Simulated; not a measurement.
```sh
dft run in.yaml --threads 2 --pin off --events-out ev --progress --plain --max-ram 32768MiB --backend cuda --devices 0, --max-vram 18GiB
```

```yaml
crystal:
  periodic: [false, false, false]
  atoms:
    - {symbol: C, position_ang: [-1.951736, -1.729081, -0.017760]}
    - {symbol: C, position_ang: [-0.834506, -1.120958, -0.400255]}
    - {symbol: S, position_ang: [-0.771916, 0.482479, -1.081383]}
    - {symbol: C, position_ang: [0.917067, 0.953561, -0.643878]}
    - {symbol: C, position_ang: [1.124623, 1.203936, 0.835414]}
    - {symbol: H, position_ang: [-1.929926, -2.760450, 0.312421]}
    - {symbol: H, position_ang: [-2.913093, -1.228690, -0.038090]}
    - {symbol: H, position_ang: [0.120327, -1.641070, -0.363555]}
    - {symbol: H, position_ang: [1.594240, 0.181325, -1.019588]}
    - {symbol: H, position_ang: [1.109669, 1.856741, -1.227640]}
    - {symbol: H, position_ang: [0.465235, 1.997416, 1.191631]}
    - {symbol: H, position_ang: [0.910767, 0.306181, 1.419104]}
    - {symbol: H, position_ang: [2.159249, 1.498592, 1.033579]}
basis:
  gaussian: {orbitals: def2-TZVPP}
hamiltonian: {xc: pbe, dispersion: d4}
output: {forces: true, orbitals: {seedname: orbitals}}
```

Work out the structure from the coordinates.

Formula C4H8S. Its SMILES string is `C=CSCC`. It has no ring. Among its groups: alkene, thioether. The point group is C1. Coordination: 2 C trigonal planar; 1 S bent; 2 C tetrahedral.

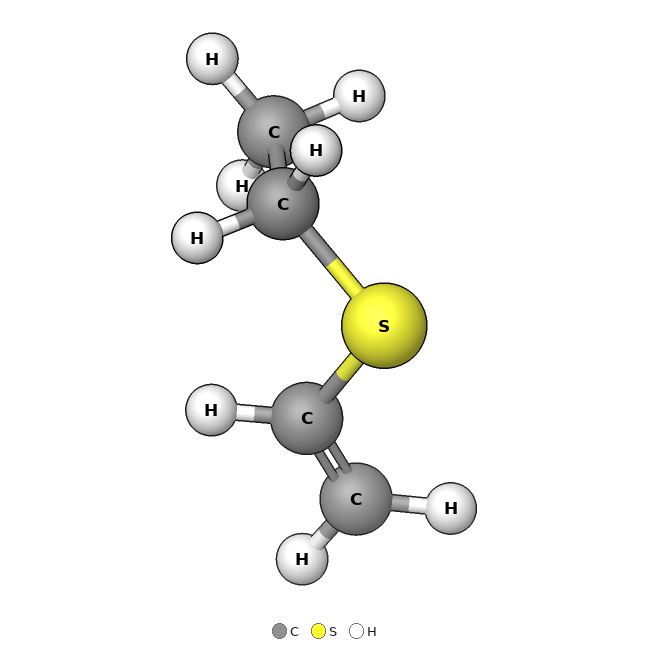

Timing: the PBE-D4/def2-TZVPP single point behind this (13 atoms in its input) needed 22 s of wall time on one NVIDIA H100 GPU, with 2 threads of AMD EPYC 7R13. The host and GPU were shared with other jobs. The program was a development build.
